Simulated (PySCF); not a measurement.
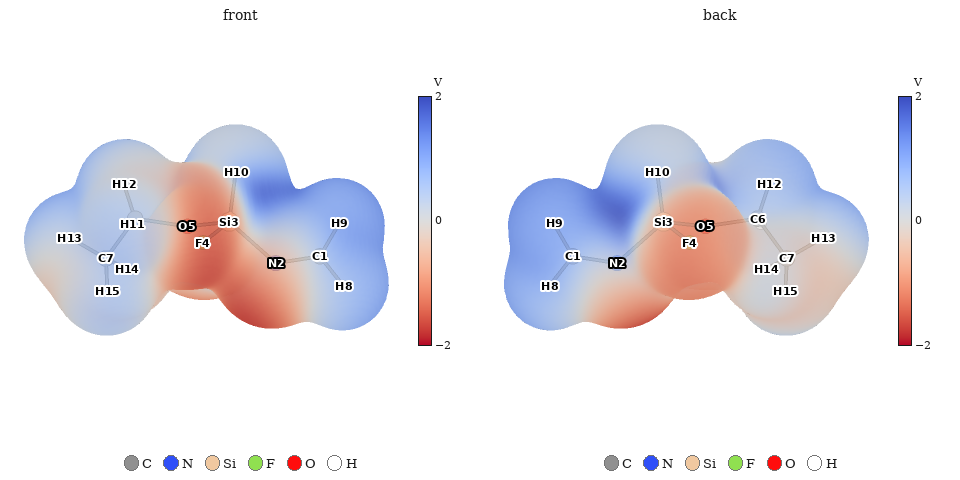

C3H8FNOSi. The molecular electrostatic potential painted on the density surface at 0.002 e/bohr³, seen from the front and from behind; red is negative and blue positive.

Geometry: GFN2-xTB, normal-mode sample at 600 K.

Level of theory: PySCF, PBE0/pcSseg-1, SCF density, gas phase, non-relativistic.

Input

```
{"job": {"kind": "nmr", "xc": "PBE0", "basis": "pcSseg-1"}, "charge": 0, "multiplicity": 1}
C      3.249737    -0.614781     0.943456
N      2.025390    -0.584146     0.924066
Si     0.978823    -0.366259    -0.460005
F      0.184136    -1.708580    -0.643682
O     -0.183261     0.744996    -0.004476
C     -1.552349     1.028719    -0.381136
C     -2.525618     0.075168     0.187249
H      3.732216    -0.786002     1.873023
H      3.928035    -0.514206     0.110659
H      1.397545    -0.028585    -1.750501
H     -1.672025     1.942979     0.212887
H     -1.682781     1.066790    -1.458735
H     -3.404035     0.224884    -0.565454
H     -2.009786    -1.023686     0.070785
H     -2.649591     0.286421     1.267963
```

Command:

```sh
OMP_NUM_THREADS=1 python probes_run.py task.json out
```

Describe the electrostatic potential map.

The most negative region (about −1.7 V, or −39 kcal/mol for a unit charge) lies over N2 and O5, the most positive (about +1.7 V, or +39 kcal/mol for a unit charge) over Si3.

The PBE0/pcSseg-1 NMR shielding run behind this (15 atoms in its input) took 21 s of wall time on one thread (processor not recorded).
